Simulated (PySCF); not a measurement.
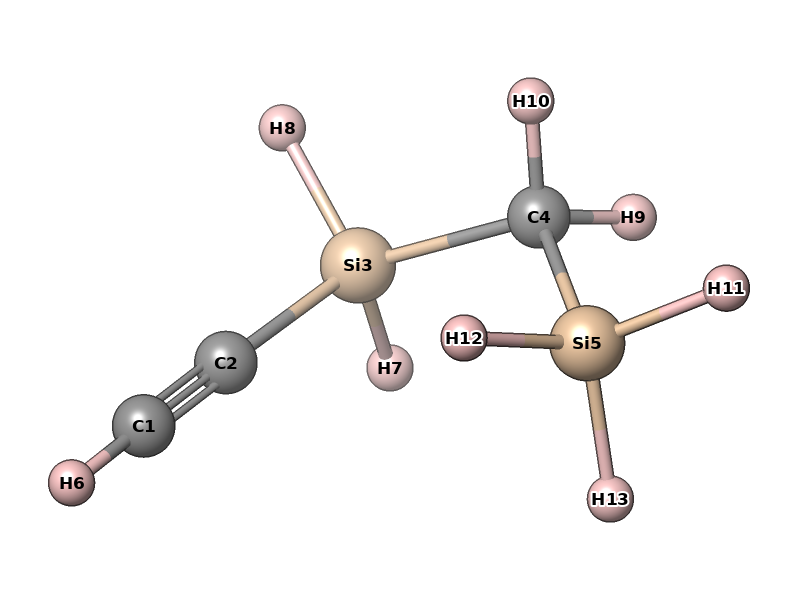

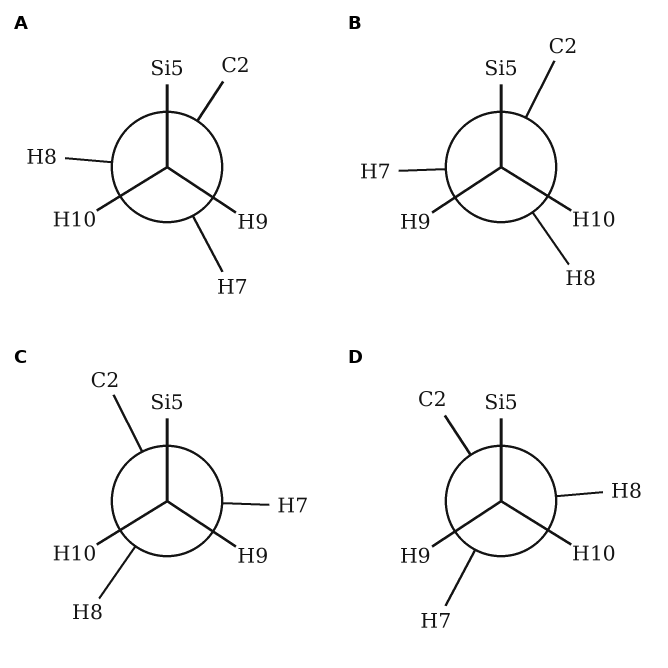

Atoms fade into the background with distance from the viewer. Bonds that would overlap in a projection are set slightly apart. Geometry: an image of a reaction path computed with GFN2-xTB, not a minimum.

### Which Newman projection shows the view along C4–Si3, with C4 in front?

B. The torsion angle Si5–C4–Si3–C2 is 27°, synperiplanar.

Timing: the PBE0/pcSseg-1 NMR shielding run behind this (13 atoms in its input) took 18 s on one thread of Arm Neoverse N1, with a peak memory of 0.76 GiB. The host was shared with other jobs.
